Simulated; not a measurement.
# Simulated STM of Pd(100)-p(2x2)-Li, bridge site

Wanted: filled- and empty-state images of Pd(100)-p(2x2)-Li, bridge site.

Method: plane-wave DFT, PBE, built-in PAW, in the first sound run; inputs show where later runs differ.

## 1. Starting point

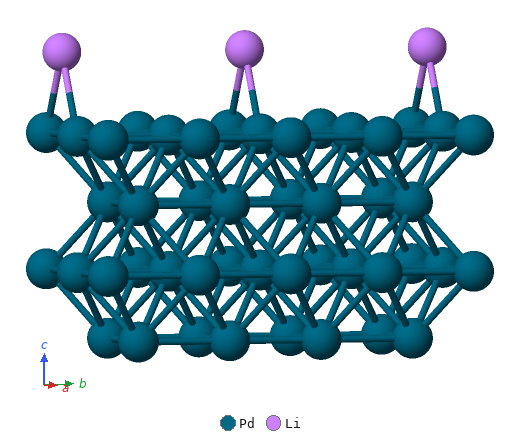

The cell as given, from the side, with the c axis up (palladium blue, lithium purple). 1×2×1 cells are drawn. Some periodic images of atoms are drawn too.

The cell holds 17 atoms: 16 Pd and 1 Li. Its edges and angles: a = 5.501 Å, b = 5.501 Å, c = 25.185 Å, α = 90.0°, β = 90.0°, γ = 90.0°. Vacuum lies along c.

## 2. Relaxation

The structure is relaxed first, because levels and dipoles at a surface follow the positions of the outer atoms.

input.yaml reads:

```yaml
crystal:
  lattice:
    - [5.5012907576, 0.0, 0.0]
    - [0.0, 5.5012907576, 0.0]
    - [0.0, 0.0, 25.1850092553]
  atoms:
    - { symbol: Pd, position: [0.25, 0.25, 0.3375023576] }
    - { symbol: Pd, position: [0.25, 0.75, 0.3375023576] }
    - { symbol: Pd, position: [0.75, 0.25, 0.3375023576] }
    - { symbol: Pd, position: [0.75, 0.75, 0.3375023576] }
    - { symbol: Pd, position: [0.0, 0.0, 0.4147308383] }
    - { symbol: Pd, position: [0.0, 0.5, 0.4147308383] }
    - { symbol: Pd, position: [0.5, 0.0, 0.4147308383] }
    - { symbol: Pd, position: [0.5, 0.5, 0.4147308383] }
    - { symbol: Pd, position: [0.25, 0.25, 0.4919593189] }
    - { symbol: Pd, position: [0.25, 0.75, 0.4919593189] }
    - { symbol: Pd, position: [0.75, 0.25, 0.4919593189] }
    - { symbol: Pd, position: [0.75, 0.75, 0.4919593189] }
    - { symbol: Pd, position: [0.0, 0.0, 0.5691877996] }
    - { symbol: Pd, position: [0.0, 0.5, 0.5691877996] }
    - { symbol: Pd, position: [0.5, 0.0, 0.5691877996] }
    - { symbol: Pd, position: [0.5, 0.5, 0.5691877996] }
    - { symbol: Li, position: [0.25, 0.0, 0.6624976424] }
kpoints:
  mp_grid: { grid: [5, 5, 1] }
hamiltonian:
  xc: pbe
scf:
  occupations: { method: fermi_dirac, width: 0.1 }
  convergence: { dr2_threshold: 1.0e-08 }
efield:
  axis: 3
  dipole_correction: true
  ramp_position: 0.97
  ramp_width: 0.06
relax:
  f_tol: 0.015
  max_steps: 90
  constraints: [{ sites: [0, 1, 2, 3, 4, 5, 6, 7] }]
output:
  write_potential: true
  write_density: true
  volumetric_format: npy
```

Launch:

```sh
$ dft run input.yaml --threads 4 --pin off --max-ram 12288MiB --backend cpu --events-out ev --progress --plain --runs-dir out
```

Numbers of over 12 decimals in the logs are rounded to 6 here.

What it wrote:

```text
Engine: dft, aarch64-unknown-linux-gnu
Pseudopotentials: kind: paw
Pseudopotential: Pd, paw, valence charge 18, recommended cutoff 420 eV (normal), Pd.paw
Pseudopotential: Li, paw, valence charge 3, recommended cutoff 420 eV (normal), Li.paw
Functional definition: PBE
  parameter kappa = 0.804
  parameter beta = 0.066725
  exchange = pbe_x(kappa = kappa, mu = beta*pi^2/3)
  correlation = pbe_c(beta = beta)
Crystal: 17 atoms, lattice volume = 762.204 Å³
Basis set: ecut = 420 eV, 14841 PW (Γ), exchange–correlation on 80×80×360 points (8 copies of the dense FFT grid, shifted against one another)
Bands: 175, of which v1, the nominal top of the filled ones, is band 146 counted from 1 (145 counted from 0)
Symmetry: 4 space group operations
Space group: Pmm2 (ITA 25), of the structure as read, at distance tolerance 9.1e-5 Å
k-points: 9 of 25
Non-local potential: Pd, projectors of the file, l = 0: 2, l = 1: 2, l = 2: 2, l = 3: 1
Non-local potential: Li, projectors of the file, l = 0: 3, l = 1: 2, l = 2: 1
PAW form: soft (Blöchl's): semilocal exchange-correlation on the pseudo side does not see the compensation charge
PAW one-centre angular grid: Pd, 590 points (default); XC on 64 Gauss nodes
PAW one-centre angular grid: Li, 110 points (default); XC on 64 Gauss nodes
Initial density: superposition of atomic densities (neutral atoms: chi_scale 0, normalization atom), corrected by the library's trained network
Initial wavefunctions: pseudopotential atomic-orbital guess
Functional: x = pbe(κ = 0.804, μ = 0.219515), c = pbe(β = 0.066725)
SCF iter   1: F=—  HF=-111765.997757 eV  |F-HF|=—  |Δ(HF+E_count)|=         —  Δρ=1.03e-2  dr2=6.70e0  ethr=1.77e-3  p=0.544 e·Å  D=1.29e-1 V/Å  ΔV_dip=-3.25 eV  dr2_dipole=4.08e-2  V_vac-E_F(+/−)=1.48/4.73 eV  ⟨swp⟩=7.1  Hψ=6368  notcnv=0  defer=60
efield: sawtooth ramp at fractional position 0.9700 (set: `efield.ramp_position`, or a place that a band, a saddle search or an elastic batch's reference lends), width 0.0600; the density the first Hamiltonian is built on has a dipole p = 0.544 e·Å; the dipole correction subtracts the counter field D = 1.29e-1 V/Å, which shifts the + side's vacuum level by -3.25 eV against the − side's; the planar-averaged density in the ramp window peaks in size at 1.7e-5 e/Å³
preconditioner: auto → LDOS  [metal: Δε(μ)=0.015 eV  Ē_g=5.658 eV  σ=0.100 eV  W_gap=0.04  n_scr=150 (ndim 8)  ℏωp=17.1 eV  f_vac=0.620  D(μ)=32.22/eV (n_scr^D=298)  β→1.0]
SCF iter   2: F=—  HF=-111765.816642 eV  |F-HF|=—  |Δ(HF+E_count)|=   1.81e-1  Δρ=7.12e-3  dr2=6.39e-1  ethr=1.77e-3  p=0.551 e·Å  D=1.31e-1 V/Å  ΔV_dip=-3.29 eV  dr2_dipole=3.25e-2  V_vac-E_F(+/−)=1.84/5.13 eV  ⟨swp⟩=2.1  Hψ=1945  notcnv=0  defer=90
SCF iter   3: F=—  HF=-111765.768782 eV  |F-HF|=—  |Δ(HF+E_count)|=   4.79e-2  Δρ=2.57e-3  dr2=3.51e-1  ethr=2.20e-4  p=0.530 e·Å  D=1.26e-1 V/Å  ΔV_dip=-3.17 eV  dr2_dipole=2.17e-3  V_vac-E_F(+/−)=1.87/5.04 eV  ⟨swp⟩=2.0  Hψ=2238  notcnv=0  defer=90
SCF iter   4: F=—  HF=-111765.760985 eV  |F-HF|=—  |Δ(HF+E_count)|=   7.80e-3  Δρ=1.05e-3  dr2=2.95e-2  ethr=1.21e-4  p=0.533 e·Å  D=1.27e-1 V/Å  ΔV_dip=-3.19 eV  dr2_dipole=2.37e-3  V_vac-E_F(+/−)=1.91/5.10 eV  ⟨swp⟩=2.0  Hψ=1605  notcnv=0  defer=90
SCF iter   5: F=—  HF=-111765.762407 eV  |F-HF|=—  |Δ(HF+E_count)|=   1.42e-3  Δρ=4.66e-4  dr2=5.84e-3  ethr=1.02e-5  p=0.528 e·Å  D=1.25e-1 V/Å  ΔV_dip=-3.15 eV  dr2_dipole=9.78e-4  V_vac-E_F(+/−)=1.95/5.11 eV  ⟨swp⟩=2.0  Hψ=1839  notcnv=0  defer=90
SCF iter   6: F=—  HF=-111765.762691 eV  |F-HF|=—  |Δ(HF+E_count)|=   2.85e-4  Δρ=1.32e-4  dr2=2.53e-4  ethr=2.01e-6  p=0.522 e·Å  D=1.24e-1 V/Å  ΔV_dip=-3.12 eV  dr2_dipole=4.28e-5  V_vac-E_F(+/−)=1.98/5.10 eV  ⟨swp⟩=2.0  Hψ=2053  notcnv=0  defer=90
SCF iter   7: F=—  HF=-111765.762727 eV  |F-HF|=—  |Δ(HF+E_count)|=   3.61e-5  Δρ=5.60e-5  dr2=3.78e-5  ethr=8.69e-8  p=0.522 e·Å  D=1.24e-1 V/Å  ΔV_dip=-3.12 eV  dr2_dipole=6.29e-7  V_vac-E_F(+/−)=1.98/5.10 eV  ⟨swp⟩=2.2  Hψ=2229  notcnv=0  defer=90
SCF iter   8: F=—  HF=-111765.762814 eV  |F-HF|=—  |Δ(HF+E_count)|=   8.64e-5  Δρ=3.09e-5  dr2=1.79e-5  ethr=1.30e-8  p=0.522 e·Å  D=1.24e-1 V/Å  ΔV_dip=-3.12 eV  dr2_dipole=1.10e-8  V_vac-E_F(+/−)=1.98/5.10 eV  ⟨swp⟩=2.3  Hψ=2259  notcnv=0  defer=90
SCF iter   9: F=—  HF=-111765.762389 eV  |F-HF|=—  |Δ(HF+E_count)|=   4.25e-4  Δρ=1.97e-5  dr2=6.26e-6  ethr=6.14e-9  p=0.521 e·Å  D=1.24e-1 V/Å  ΔV_dip=-3.12 eV  dr2_dipole=4.48e-10  V_vac-E_F(+/−)=1.98/5.10 eV  ⟨swp⟩=2.0  Hψ=2228  notcnv=0  defer=90
SCF iter  10: F=—  HF=-111765.762389 eV  |F-HF|=—  |Δ(HF+E_count)|=   5.89e-7  Δρ=9.66e-6  dr2=1.03e-6  ethr=2.15e-9  p=0.521 e·Å  D=1.24e-1 V/Å  ΔV_dip=-3.12 eV  dr2_dipole=7.30e-9  V_vac-E_F(+/−)=1.98/5.10 eV  ⟨swp⟩=2.0  Hψ=2204  notcnv=0  defer=90
SCF iter  11: F=—  HF=-111765.762389 eV  |F-HF|=—  |Δ(HF+E_count)|=   3.48e-7  Δρ=2.95e-6  dr2=1.10e-7  ethr=3.55e-10  p=0.521 e·Å  D=1.24e-1 V/Å  ΔV_dip=-3.12 eV  dr2_dipole=2.39e-9  V_vac-E_F(+/−)=1.98/5.10 eV  ⟨swp⟩=2.1  Hψ=2238  notcnv=0  defer=90
SCF iter  12: F=—  HF=-111765.762390 eV  |F-HF|=—  |Δ(HF+E_count)|=   2.46e-7  Δρ=1.07e-6  dr2=1.70e-8  ethr=3.77e-11  p=0.521 e·Å  D=1.24e-1 V/Å  ΔV_dip=-3.12 eV  dr2_dipole=1.72e-10  V_vac-E_F(+/−)=1.98/5.10 eV  ⟨swp⟩=2.3  Hψ=2237  notcnv=0  defer=90
SCF iter  13: F=-111765.762390 eV  HF=-111765.762390 eV  |F-HF|=4.23e-9  |Δ(HF+E_count)|=   2.80e-8  Δρ=4.89e-7  dr2=4.93e-9  ethr=3.44e-12  p=0.521 e·Å  D=1.24e-1 V/Å  ΔV_dip=-3.12 eV  dr2_dipole=1.22e-11  V_vac-E_F(+/−)=1.98/5.10 eV  ⟨swp⟩=8.6  Hψ=9346  notcnv=0
SCF 1 converged in 13 iterations: F = -111765.762390 eV  dr2 = 4.93e-9
  greatest PAW one-centre occupation: 1.000 electrons in one spin orbital (limit 2), on the Li atom at site 16 (counted from 0), in its partial waves of l = 0
relax step   1: F+E_penalty+E_count = -111765.76238976 eV  Δ(F+E_penalty+E_count) = +0.000e0 eV  max|allowed force component| = 9.575e-1 eV/Å  Δτ_max = 0.0000 Å  (13 SCF iters, accepted)
Initial density: handed on by an earlier stage of this run
Initial wavefunctions: those handed on with the density
iter 1 solved again at ethr=3.33e-4 eV; its pass at ethr=3.10e-3 eV (dr2=9.68e-1 eV) is discarded
SCF iter   1: F=—  HF=-111766.068945 eV  |F-HF|=—  |Δ(HF+E_count)|=         —  Δρ=5.97e-3  dr2=1.04e0  ethr=3.33e-4  p=0.521 e·Å  D=1.24e-1 V/Å  ΔV_dip=-3.12 eV  dr2_dipole=3.22e-1  V_vac-E_F(+/−)=2.01/5.13 eV  ⟨swp⟩=1.0  Hψ=5265  notcnv=0  defer=95
[...]
SCF 3 converged in 12 iterations: F = -111766.049753 eV  dr2 = 6.33e-9
relax step   3: F+E_penalty+E_count = -111766.04975338 eV  Δ(F+E_penalty+E_count) = -3.215e-2 eV  max|allowed force component| = 1.049e-1 eV/Å  Δτ_max = 0.1222 Å  (12 SCF iters, accepted)
[...]
relax step   4: F+E_penalty+E_count = -111766.05152919 eV  Δ(F+E_penalty+E_count) = -1.776e-3 eV  max|allowed force component| = 1.754e-2 eV/Å  Δτ_max = 0.0189 Å  (9 SCF iters, accepted)
SCF iter   1: F=—  HF=-111766.051963 eV  |F-HF|=—  |Δ(HF+E_count)|=         —  Δρ=1.86e-4  dr2=3.66e-4  ethr=1.27e-6  p=0.415 e·Å  D=9.84e-2 V/Å  ΔV_dip=-2.48 eV  dr2_dipole=3.74e-5  V_vac-E_F(+/−)=2.62/5.10 eV  ⟨swp⟩=2.1  Hψ=2723  notcnv=0  defer=117
efield: sawtooth ramp at fractional position 0.9700 (set: `efield.ramp_position`, or a place that a band, a saddle search or an elastic batch's reference lends), width 0.0600; the density the first Hamiltonian is built on has a dipole p = 0.415 e·Å; the dipole correction subtracts the counter field D = 9.84e-2 V/Å, which shifts the + side's vacuum level by -2.48 eV against the − side's; the planar-averaged density in the ramp window peaks in size at 2.1e-6 e/Å³
preconditioner: auto → LDOS  [metal: Δε(μ)=0.023 eV  Ē_g=6.135 eV  σ=0.100 eV  W_gap=0.06  n_scr=150 (ndim 8)  ℏωp=17.1 eV  f_vac=0.617  D(μ)=32.14/eV (n_scr^D=298)  β→1.0]
SCF iter   2: F=—  HF=-111766.051932 eV  |F-HF|=—  |Δ(HF+E_count)|=   3.12e-5  Δρ=1.07e-4  dr2=1.41e-4  ethr=1.26e-7  p=0.415 e·Å  D=9.86e-2 V/Å  ΔV_dip=-2.48 eV  dr2_dipole=9.00e-6  V_vac-E_F(+/−)=2.62/5.10 eV  ⟨swp⟩=2.0  Hψ=2790  notcnv=0  defer=117
SCF iter   3: F=—  HF=-111766.051901 eV  |F-HF|=—  |Δ(HF+E_count)|=   3.03e-5  Δρ=4.35e-5  dr2=3.09e-5  ethr=4.85e-8  p=0.415 e·Å  D=9.86e-2 V/Å  ΔV_dip=-2.48 eV  dr2_dipole=9.79e-7  V_vac-E_F(+/−)=2.62/5.10 eV  ⟨swp⟩=2.0  Hψ=2441  notcnv=0  defer=117
SCF iter   4: F=—  HF=-111766.052063 eV  |F-HF|=—  |Δ(HF+E_count)|=   1.62e-4  Δρ=2.00e-5  dr2=6.02e-6  ethr=1.06e-8  p=0.415 e·Å  D=9.86e-2 V/Å  ΔV_dip=-2.48 eV  dr2_dipole=1.83e-7  V_vac-E_F(+/−)=2.62/5.10 eV  ⟨swp⟩=2.0  Hψ=2132  notcnv=0  defer=117
SCF iter   5: F=—  HF=-111766.051618 eV  |F-HF|=—  |Δ(HF+E_count)|=   4.45e-4  Δρ=8.78e-6  dr2=1.25e-6  ethr=2.07e-9  p=0.415 e·Å  D=9.86e-2 V/Å  ΔV_dip=-2.48 eV  dr2_dipole=8.38e-11  V_vac-E_F(+/−)=2.62/5.10 eV  ⟨swp⟩=2.0  Hψ=2121  notcnv=0  defer=117
SCF iter   6: F=—  HF=-111766.051618 eV  |F-HF|=—  |Δ(HF+E_count)|=   2.25e-7  Δρ=2.86e-6  dr2=1.42e-7  ethr=4.29e-10  p=0.415 e·Å  D=9.86e-2 V/Å  ΔV_dip=-2.48 eV  dr2_dipole=1.18e-8  V_vac-E_F(+/−)=2.62/5.10 eV  ⟨swp⟩=2.0  Hψ=2040  notcnv=0  defer=117
SCF iter   7: F=—  HF=-111766.051619 eV  |F-HF|=—  |Δ(HF+E_count)|=   6.50e-8  Δρ=9.86e-7  dr2=2.13e-8  ethr=4.87e-11  p=0.415 e·Å  D=9.86e-2 V/Å  ΔV_dip=-2.48 eV  dr2_dipole=2.08e-9  V_vac-E_F(+/−)=2.62/5.10 eV  ⟨swp⟩=2.0  Hψ=1990  notcnv=0  defer=117
SCF iter   8: F=-111766.051619 eV  HF=-111766.051619 eV  |F-HF|=5.46e-9  |Δ(HF+E_count)|=   1.97e-8  Δρ=4.31e-7  dr2=3.50e-9  ethr=3.44e-12  p=0.415 e·Å  D=9.86e-2 V/Å  ΔV_dip=-2.48 eV  dr2_dipole=3.20e-10  V_vac-E_F(+/−)=2.62/5.10 eV  ⟨swp⟩=8.2  Hψ=9091  notcnv=0
SCF 5 converged in 8 iterations: F = -111766.051619 eV  dr2 = 3.50e-9
relax step   5: F+E_penalty+E_count = -111766.05161855 eV  Δ(F+E_penalty+E_count) = -8.936e-5 eV  max|allowed force component| = 7.538e-4 eV/Å  Δτ_max = 0.0035 Å  (8 SCF iters, accepted)
NSCF: frozen V_eff on 9 k-points
the band table was solved once a step of the walk had ended and its energy, with any forces and stress, was formed, with the checks that follow a solve (7459 applications of the Hamiltonian). They found nothing against the state; the energy, forces and stress were not computed again (output.eigenvalues in the input reference)
SCF converged after 8 iterations
Free energy (F): -111766.051619 eV
Harris-Foulkes:  -111766.051619 eV  (|F-HF|=5.46e-9)
Internal energy: -111765.047655 eV  (E = F + TS)
E sigma→0 (E₀):  -111765.549637 eV
Entropy (-TS):   -1.003964 eV (-59.057 meV/atom)
Fermi energy:    3.583458 eV
Dipole field:    D = 0.098581 V/Å  (p = 0.415244 e·Å, saw-weighted, corrected)
Work function:   Φ+ = 2.6166 eV   Φ− = 5.0993 eV
Levels:          The Fermi level and band energies are counted from a zero that moves with the ramp; work functions are not
--- Per-component energies (eV) ---
  E_band       = -6859.722747
  E_kinetic    = 8236.218380
  E_local      = -528468.304316  (includes V_loc(G=0)·N_el)
  E_nonlocal   = 3448.269658
  E_hartree    = 259285.208925
  E_xc         = -2699.412861
  E_vxc        = -3385.438959  (∫ρ·V_xc dr)
  E_paw        = -60029.918827  (= ΣΔE_a)
  E_vpaw       = -5291.848532  (= ΣTr[D̂ρ^β])
  E_aug_tail   = 0.003477  (compensation charges beyond the density's cutoff)
  E_efield     = 0.020468  (sawtooth field / dipole correction)
  E_vefield    = 30.966723  (∫n·V_field dr)
  E_ewald      = 208462.867442
  E_smearing   = -1.003964  (= −TS)
  E_closure    = 0.000000  (closes the sum)
  Σ components = -111766.051619   (vs F -111766.051619, Δ=0.00e0)
--- Forces (eV/Å), atoms counted from 1 ---
  atom   1  Pd     0.00000000     0.00519158    -0.19344812
  atom   2  Pd     0.00000000    -0.00519158    -0.19344812
  atom   3  Pd     0.00000000     0.00309982    -0.20329469
  atom   4  Pd     0.00000000    -0.00309982    -0.20329469
  atom   5  Pd     0.00829673     0.00000000     0.25481361
  atom   6  Pd     0.03055852     0.00000000     0.14227764
  atom   7  Pd    -0.00829673     0.00000000     0.25481361
  atom   8  Pd    -0.03055852     0.00000000     0.14227764
  atom   9  Pd     0.00000000    -0.00024995    -0.00048597
  atom  10  Pd     0.00000000     0.00024995    -0.00048597
  atom  11  Pd     0.00000000    -0.00012269    -0.00061916
  atom  12  Pd     0.00000000     0.00012269    -0.00061916
  atom  13  Pd     0.00064303     0.00000000     0.00075377
  atom  14  Pd     0.00042546     0.00000000     0.00006192
  atom  15  Pd    -0.00064303     0.00000000     0.00075377
  atom  16  Pd    -0.00042546     0.00000000     0.00006192
  atom  17  Li     0.00000000     0.00000000    -0.00010431
  max |Σ_I F_I| component: 1.37e-5 eV/Å
--- Band table (eV; the first three rows and the last of 9) ---
  k-point 0: bands = [... 142 lower, 3.6615, 3.6625, 3.9224, 3.9509, 4.0160, 4.2202, 4.2236, 5.1888, ... 25 higher]
  k-point 1: bands = [... 142 lower, 3.4985, 3.6331, 3.6476, 3.7030, 3.7063, 3.9222, 3.9251, 4.0986, ... 25 higher]
  k-point 2: bands = [... 142 lower, 3.4992, 3.5244, 3.5408, 3.5788, 3.6345, 3.6555, 3.6722, 3.6757, ... 25 higher]
  k-point 8: bands = [... 142 lower, 2.9870, 2.9958, 3.5116, 3.5180, 3.5401, 3.5466, 3.5481, 3.5811, ... 25 higher]
--- Relaxed structure (5 steps of the walk, 5 accepted, 0 SCFs on fresh bases) ---
  F+E_penalty+E_count = -111766.05161855 eV   max|allowed force component| = 7.538e-4 eV/Å
  atoms:
    - { symbol: Pd, position: [0.25, 0.25, 0.3375023576] }
    - { symbol: Pd, position: [0.25, 0.75, 0.3375023576] }
    - { symbol: Pd, position: [0.75, 0.25, 0.3375023576] }
    - { symbol: Pd, position: [0.75, 0.75, 0.3375023576] }
    - { symbol: Pd, position: [0.0, 0.0, 0.414731] }
    - { symbol: Pd, position: [0.0, 0.5, 0.414731] }
    - { symbol: Pd, position: [0.5, 0.0, 0.414731] }
    - { symbol: Pd, position: [0.5, 0.5, 0.414731] }
    - { symbol: Pd, position: [0.25, 0.252105, 0.494816] }
    - { symbol: Pd, position: [0.25, 0.747895, 0.494816] }
    - { symbol: Pd, position: [0.75, 0.253569, 0.494378] }
    - { symbol: Pd, position: [0.75, 0.746431, 0.494378] }
    - { symbol: Pd, position: [-0.00395335, 0.0, 0.571791] }
    - { symbol: Pd, position: [0.00106352, 0.5, 0.575999] }
    - { symbol: Pd, position: [0.503953, 0.0, 0.571791] }
    - { symbol: Pd, position: [0.498936, 0.5, 0.575999] }
    - { symbol: Li, position: [0.25, 0.0, 0.650529] }
```

Elapsed: 3.5 min, on 4 threads of Arm Neoverse V1, shared host; peak memory 2.9 GiB.

Step by step:

```
step  energy less that of the first step (eV)  largest force component (eV/Å)
   1                                   0.0000                          0.9575
   2                                  -0.2552                          0.3426
   3                                  -0.2874                          0.1049
   4                                  -0.2891                          0.0175
   5                                  -0.2892                          0.0008
```

The run keeps the 4 symmetry operations that it works with, so distortions that break them were not tested.

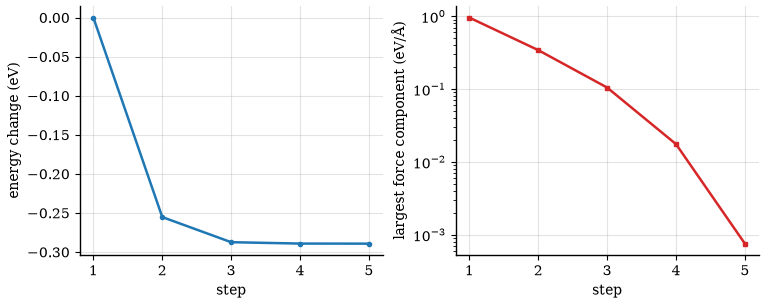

Energy and largest force along the relaxation.

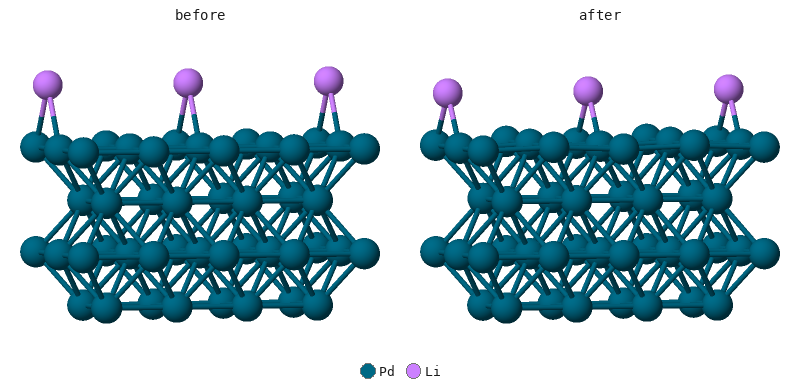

Before and after, at one scale.

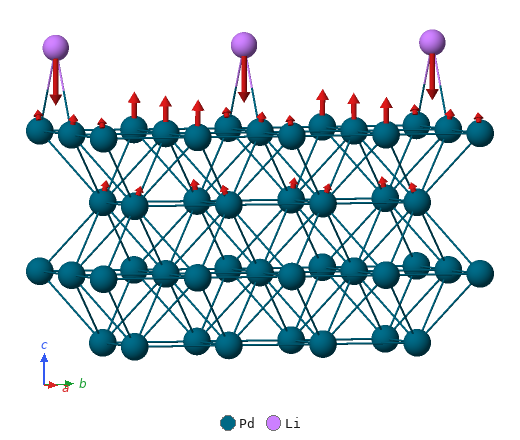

Displacements in the relaxation, exaggerated; the longest in the cell stands for 0.30 Å. 1×2×1 cells are drawn. Some periodic images of atoms are drawn too.

The atoms that moved most (Å):

```
atom      dx      dy      dz  length
Li17   0.000   0.000  -0.301   0.301
Pd14   0.006   0.000   0.172   0.172
Pd16  -0.006   0.000   0.172   0.172
Pd10   0.000  -0.012   0.072   0.073
 Pd9   0.000   0.012   0.072   0.073
Pd13  -0.022   0.000   0.066   0.069
Pd15   0.022   0.000   0.066   0.069
Pd12   0.000  -0.020   0.061   0.064
```

This step gave:

- energy at zero smearing: -111765.5496 eV
- work function, upper face: 2.617 eV
- work function, lower face: 5.099 eV
- dipole along the normal: 0.4152 e·Å
- step between the vacuum levels: -2.483 eV

The relaxation took 5 steps and lowered the energy by 0.29 eV; the largest force on the free atoms ends at 7.5e-4 eV/Å.

The work function of the upper face is 2.62 eV.

(Part 1 of 3 ends here.)

[Logs are printed without paths, hosts, clocks, repeated set-up lines and the standing remarks that a program may print on its own settings, such as how far it seeks lower states.]

[Hosts, paths, dates, database ids (printed as entryN), source tags and the programs' standing remarks are cut or masked in the printed files.]
